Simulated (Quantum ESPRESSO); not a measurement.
# BaF₂: electron bands

A single layer of BaF₂ with a hexagonal cell, 2.0 Å from its lowest to its highest nuclei, a = 4.217 Å in the plane. The plot shows bands computed with PBE in Quantum ESPRESSO (a plane-wave cutoff of 980 eV). Dots are the computed points. Zero is the top of the valence band.

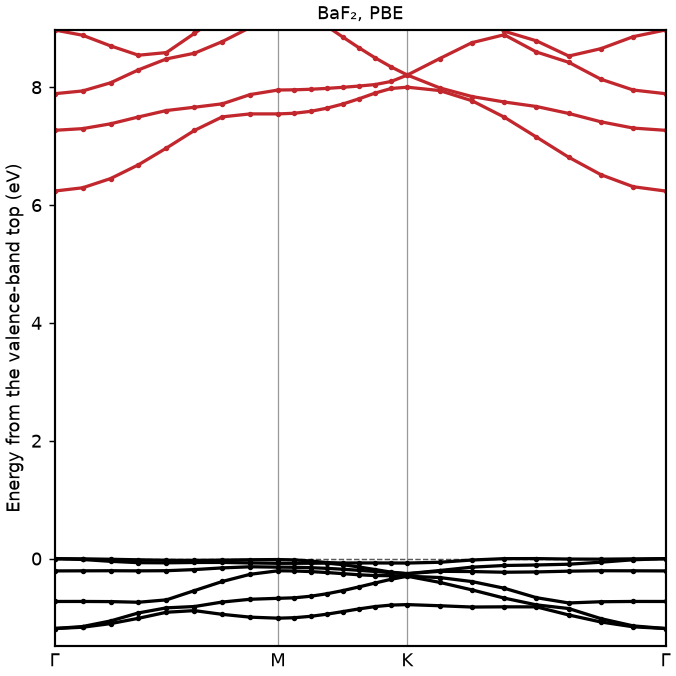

On the lines shown, the highest filled state is between K and Γ (about 50 % of the way from K), the lowest empty one at Γ. The gap is 6.24 eV, only 1 meV less than the smallest vertical one. The top valence bands (6 of them) reach down to −1.2 eV. PBE as a rule gives too small a gap, so the measured one is probably larger. The run leaves out spin–orbit coupling, which splits some of these bands by up to a few tenths of an eV.

Measured cost of this study's runs, whether or not they are used above (Quantum ESPRESSO's pw.x, PBE, BaF2, 3 atoms, cutoff 72 Ry), all on 4 MPI ranks of Arm Neoverse V2, shared host:

| run | k-mesh | wall time |
| --- | --- | --- |
| SCF | 9×9×1 | 14 s |
| bands at fixed density | – | 11 s |

Each time is that of one step. Some steps read the files of earlier runs, which need not all be listed here.

[This study's Quantum ESPRESSO runs used version 7.5.]
